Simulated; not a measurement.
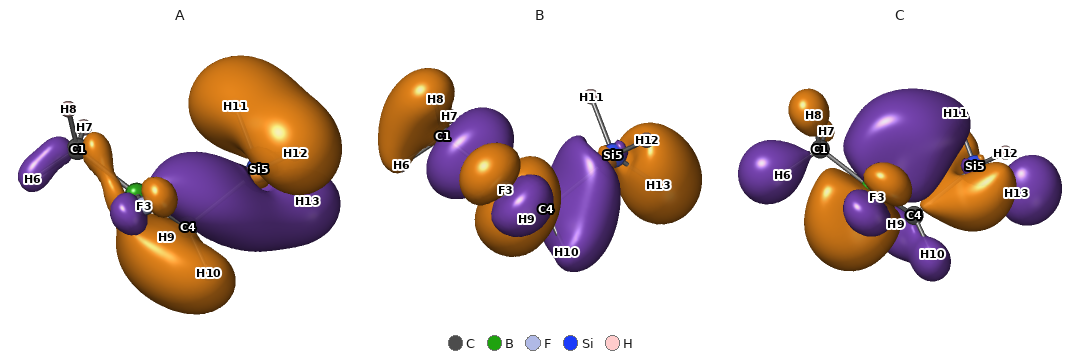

The picture shows: C2H8BFSi. Three frontier orbitals at ±0.08 Å⁻³ᐟ² (orange and purple are the two phases), in no order.

Geometry: PBE0-D4/def2-TZVP.

These are results of RKS PBE0-D4/def2-TZVPP, not measurements.

```xyz
13

C     1.0084   -0.8209    1.4852
B     0.6655   -0.8000   -0.0392
F     1.6421   -1.1252   -0.8952
C    -0.7152   -0.4192   -0.6423
Si   -0.8368    1.4380   -0.9268
H     0.9374   -1.8580    1.8381
H     0.3223   -0.2292    2.0936
H     2.0346   -0.4996    1.6794
H    -1.5362   -0.6707    0.0364
H    -0.8852   -0.8989   -1.6110
H    -0.6616    2.1684    0.3576
H     0.2139    1.8939   -1.8739
H    -2.1690    1.7866   -1.4871
```

> Order the three orbitals by energy and name them.

A is the HOMO−1 (−9.41 eV). By Hirshfeld shares it lies mainly on Si5 (about 30 %), C4 (about 30 %), H11 (about 10 %) and H12 (about 10 %). B is the HOMO (−8.64 eV). It lies mainly on C4 (about 25 %), C1 (about 15 %), B2 (about 15 %), F3 (about 15 %), Si5 (about 10 %) and H13 (about 10 %). C is the LUMO (−0.24 eV). Its weight (Hirshfeld) is mainly on B2 (about 40 %), Si5 (about 15 %), C4 (about 10 %), F3 (about 10 %) and C1 (about 10 %).

> What is the HOMO–LUMO gap?

8.40 eV between the orbital energies.

Time and hardware: the PBE0-D4/def2-TZVPP single point behind this (13 atoms in its input) needed 1.7 s of wall time on 4 threads of Intel Xeon 6975P-C. Command: `dft run in.yaml --threads 4 --pin off --events-out ev --progress --plain --max-ram 10444MiB`. The host was shared with other jobs. The program was a development build.
